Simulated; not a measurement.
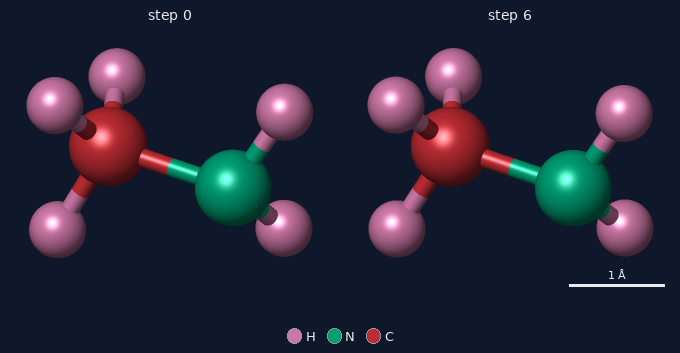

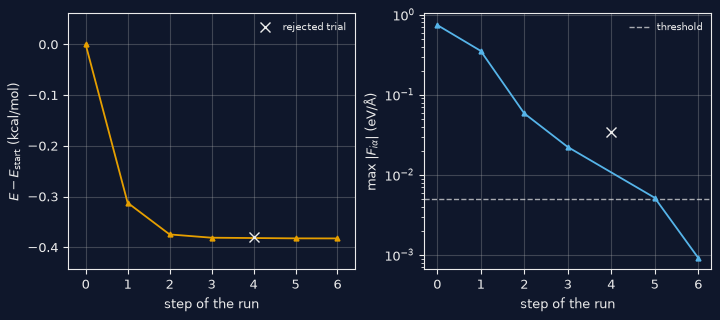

First and last geometry of a relaxation of CH₅N, with the history of the run. The picture is a ball-and-stick view, seen from a free direction.

It is one of the separated reactants of a reaction.

The calculation used RKS PBE0-D4/def2-TZVP.

The input:
```yaml
crystal:
  periodic: [false, false, false]
  atoms:
    - {symbol: H, position_ang: [-0.470759, 1.153493, 1.073915]}
    - {symbol: N, position_ang: [-0.561911, 0.768429, 0.137608]}
    - {symbol: C, position_ang: [0.586206, 1.178059, -0.687084]}
    - {symbol: H, position_ang: [-1.425679, 1.143491, -0.244441]}
    - {symbol: H, position_ang: [0.661668, 2.263392, -0.775980]}
    - {symbol: H, position_ang: [0.480624, 0.736423, -1.677527]}
    - {symbol: H, position_ang: [1.493194, 0.785529, -0.228117]}
basis:
  gaussian: {orbitals: def2-TZVP}
hamiltonian: {xc: pbe0, dispersion: d4}
relax: {f_tol: 0.005, max_steps: 200}
```

Command:
```bash
dft run in.yaml --threads 4 --pin off --events-out ev --progress --plain --max-ram 9574MiB
```

### Did the run converge, and what did it change?

It converged. The atom that moves furthest after the best rigid fit is H5 (0.038 Å). By element the largest moves are H 0.038 Å, C 0.022 Å, N 0.006 Å. Some distances before and after: N2–C3 1.472 → 1.453 Å, C3–H5 1.092 → 1.100 Å, H1–N2 1.016 → 1.012 Å. Bond angles that change, for instance: N2–C3–H5 112.1° → 115.4°. After 5 accepted moves (6 points after the start) the energy has fallen by 0.38 kcal/mol. Largest force component: 0.74 eV/Å at the start, 0.00092 eV/Å at the end. The line search rejected the trial step at point 4 of the run.

Cost: the PBE0-D4/def2-TZVP relaxation behind this (7 atoms in its input) took 3.6 s of wall time on 4 threads of Arm Neoverse V1. The host was shared, and the program was a development build.
